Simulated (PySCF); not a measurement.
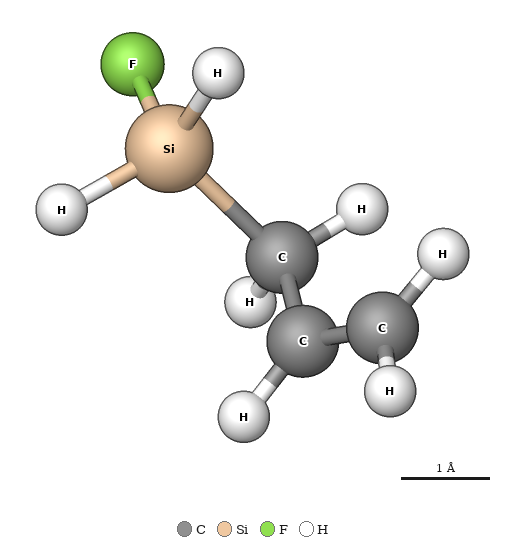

**Figure 1.** The structure as given in the input (ball-and-stick view, seen at a tilt).

**Core-level calculation, with input and output: C3H7FSi**

C3H7FSi, computed with delta-SCF UKS SCAN, def2-TZVP on the ionised atom, pcseg-1 elsewhere, spin-free X2C (PySCF 2.14.0).

Figures and captions count atoms from 1; the log counts them from 0 in places.

### The input
```
{"job": {"kind": "xps", "basis": "def2-TZVP"}, "charge": 0, "multiplicity": 1}
C      2.154003     0.409069    -0.256777
C      1.380214     0.011532     0.757601
C      0.155886    -0.838056     0.630582
Si    -1.316697     0.298742     0.387333
F     -2.696383    -0.569042     0.413500
H      1.965630     0.083026    -1.285185
H      3.011109     1.066351    -0.092550
H      1.613415     0.374566     1.766285
H     -0.008539    -1.457729     1.526777
H      0.216367    -1.515431    -0.236954
H     -1.226242     0.970539    -0.938705
H     -1.388979     1.305087     1.484253
```

The first line tells a small driver script what to run in PySCF; the rest is the geometry in Å.

Run on 1 CPU thread, shared host.

Launched with:
```bash
OMP_NUM_THREADS=1 python <driver script> task.json out
```

### The program's output
```
ground state, core basis on atom 0 (C), 126 functions
  cycle   1  E = -508.36940924  |g| = 6.28e-01
  cycle   2  E = -508.25325134  |g| = 1.03e+00
  cycle   3  E = -508.45102819  |g| = 1.31e-01
  cycle   4  E = -508.45438853  |g| = 3.41e-02
  cycle   5  E = -508.45466200  |g| = 8.57e-03
  cycle   6  E = -508.45467207  |g| = 6.61e-03
  cycle   7  E = -508.45468308  |g| = 1.14e-03
  cycle   8  E = -508.45468593  |g| = 2.35e-04
  E(ground) = -508.48701163 Eh
hole in C 1s of atom 0
  cycle   1  E = -497.20997468  |g| = 1.47e+00
  cycle   2  E = -496.37359905  |g| = 1.72e+00
[... 9 cycles left out ...]
  E(ion) = -497.80403456 Eh   <S^2> = 0.7818   hole on atom = 1.000   binding energy = 290.699 eV
ground state, core basis on atom 1 (C), 126 functions
[... 6 cycles left out ...]
  E(ground) = -508.48797502 Eh
hole in C 1s of atom 1
[... 13 cycles left out ...]
  E(ion) = -497.78033636 Eh   <S^2> = 0.8335   hole on atom = 1.000   binding energy = 291.370 eV
ground state, core basis on atom 2 (C), 126 functions
[... 5 cycles left out ...]
  E(ground) = -508.48737504 Eh
hole in C 1s of atom 2
[... 12 cycles left out ...]
  E(ion) = -497.78980314 Eh   <S^2> = 0.7665   hole on atom = 1.000   binding energy = 291.096 eV
ground state, core basis on atom 3 (Si), 128 functions
[... 7 cycles left out ...]
  E(ground) = -508.47877204 Eh
hole in Si 1s of atom 3
[... 12 cycles left out ...]
  E(ion) = -440.43463092 Eh   <S^2> = 0.7520   hole on atom = 1.000   binding energy = 1851.575 eV
hole in Si 2p of atom 3
[... 10 cycles left out ...]
  E(ion) = -504.49626799 Eh   <S^2> = 0.7511   hole on atom = 1.003   binding energy = 108.369 eV
  2p3/2 = 108.096 eV   2p1/2 = 108.712 eV
ground state, core basis on atom 4 (F), 126 functions
[... 5 cycles left out ...]
  E(ground) = -508.52892673 Eh
hole in F 1s of atom 4
  cycle   1  E = -482.15966512  |g| = 2.46e+00
  cycle   2  E = -481.66395265  |g| = 2.00e+00
  cycle   3  E = -482.75365029  |g| = 6.72e-01
  cycle   4  E = -482.95184075  |g| = 3.40e-01
  cycle   5  E = -483.01649326  |g| = 1.35e-01
  cycle   6  E = -483.02366112  |g| = 8.17e-02
  cycle   7  E = -483.02720444  |g| = 6.00e-03
  cycle   8  E = -483.02722325  |g| = 3.00e-03
  cycle   9  E = -483.02722608  |g| = 1.10e-03
  cycle  10  E = -483.02722614  |g| = 4.64e-04
  E(ion) = -483.06641107 Eh   <S^2> = 0.7561   hole on atom = 1.000   binding energy = 692.870 eV
```

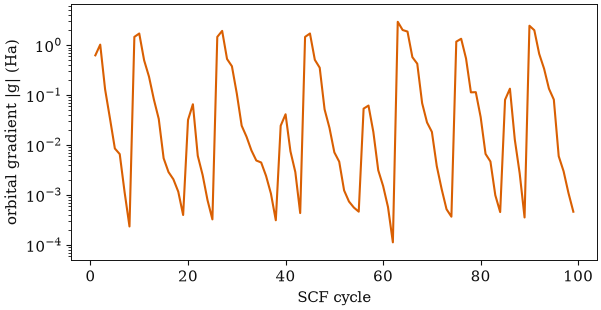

**Figure 2.** Convergence of the self-consistent field: orbital gradient |g| against the SCF cycle. All cycles printed in the log are drawn one after another.

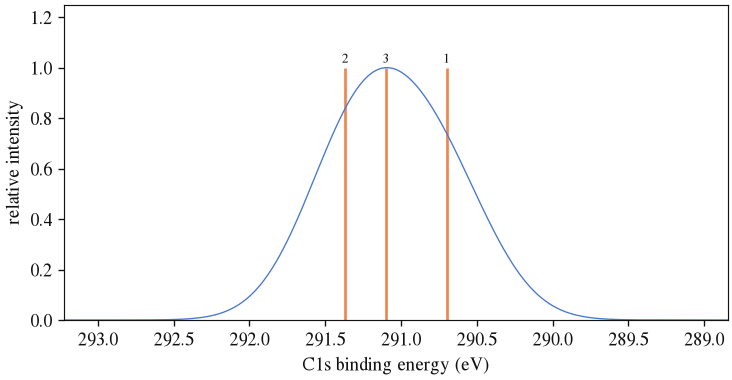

**Figure 3.** C1s binding energies by ΔSCF of the atoms computed, labelled by atom number, with a Gaussian envelope of 0.8 eV full width. They run from 290.70 eV (atom 1) to 291.37 eV (atom 2).

### Results in brief

```json
{"quantity": "outcome", "value": "converged"}
{"quantity": "wall time", "value": "34 s"}
{"quantity": "peak memory", "value": "0.56 GiB"}
```

Hardware: one thread of Arm Neoverse V1. The machine was shared with other jobs.
